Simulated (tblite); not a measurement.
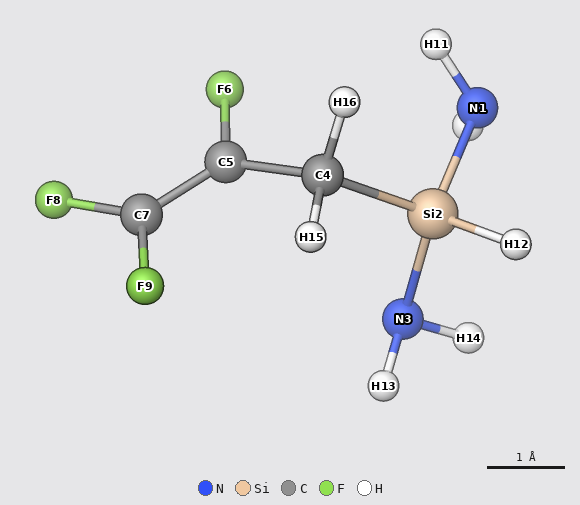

This is the input geometry for a relaxation of C$_{3}$H$_{7}$F$_{3}$N$_{2}$Si. The picture is a ball-and-stick view, seen at a tilt.

Level of theory: tblite, GFN2-xTB geometry optimisation, gas phase.

```xyz
16

N    -2.0414    1.3354   -0.0510
Si   -1.1261   -0.0756   -0.6364
N    -1.3689   -1.4804    0.4422
C     0.6752    0.3606   -0.8413
C     1.4078    0.4625    0.4599
F     0.9716    1.4015    1.3610
C     2.4573   -0.2870    0.7669
F     3.1107   -0.1571    1.9611
F     2.8621   -1.2078   -0.1479
H    -2.4322    1.0912    0.8723
H    -1.3838    2.1397   -0.0236
H    -1.6401   -0.4109   -1.9792
H    -0.9464   -2.3643    0.1163
H    -2.3985   -1.6849    0.4983
H     1.1414   -0.4493   -1.4379
H     0.7037    1.3353   -1.3721
```

Q: What does the optimiser find from here?

A: Over 129 geometry steps the energy falls by 0.666 eV. The atom that moves furthest after the best rigid fit is F9 (0.89 Å). By element the largest moves are F 0.89 Å, H 0.86 Å, C 0.40 Å, N 0.38 Å, Si 0.10 Å. Some distances before and after: Si2–N3 1.788 → 1.717 Å, Si2–C4 1.865 → 1.935 Å, N1–Si2 1.781 → 1.717 Å, N3–H14 1.051 → 1.006 Å. Among the angles between lasting bonds that change: Si2–N1–H11 107.3° → 119.1°, N3–Si2–H12 108.8° → 120.6°, Si2–N1–H10 107.5° → 118.3°. Among other motions, groups turn about N1–Si2 by about 55°, C4–C5 by about 20°.

The structure at the end:

```xyz
16

N    -2.0166    1.1138    0.2618
Si   -1.1513   -0.0121   -0.7034
N    -1.1131   -1.4493    0.2350
C     0.7228    0.3686   -0.9967
C     1.4182    0.5258    0.2919
F     1.2557    1.7217    0.9018
C     2.1113   -0.4080    0.9312
F     2.6996   -0.2933    2.1203
F     2.3201   -1.6254    0.4170
H    -1.7671    1.2002    1.2345
H    -2.2327    2.0201   -0.1177
H    -1.7926    0.0017   -2.0212
H    -0.4897   -2.1968   -0.0226
H    -1.9812   -1.8226    0.5811
H     1.1899   -0.4301   -1.5650
H     0.8191    1.2947   -1.5594
```

After the run, drawn alike:

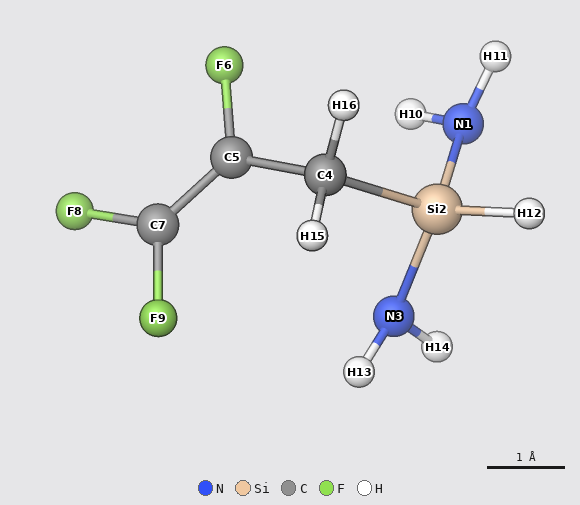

Time and hardware: the GFN2-xTB geometry optimisation behind this (16 atoms in its input) took 1.6 s of wall time on one thread of Arm Neoverse N1, with a peak memory of 0.18 GiB. The host was shared with other jobs, which can slow a run.
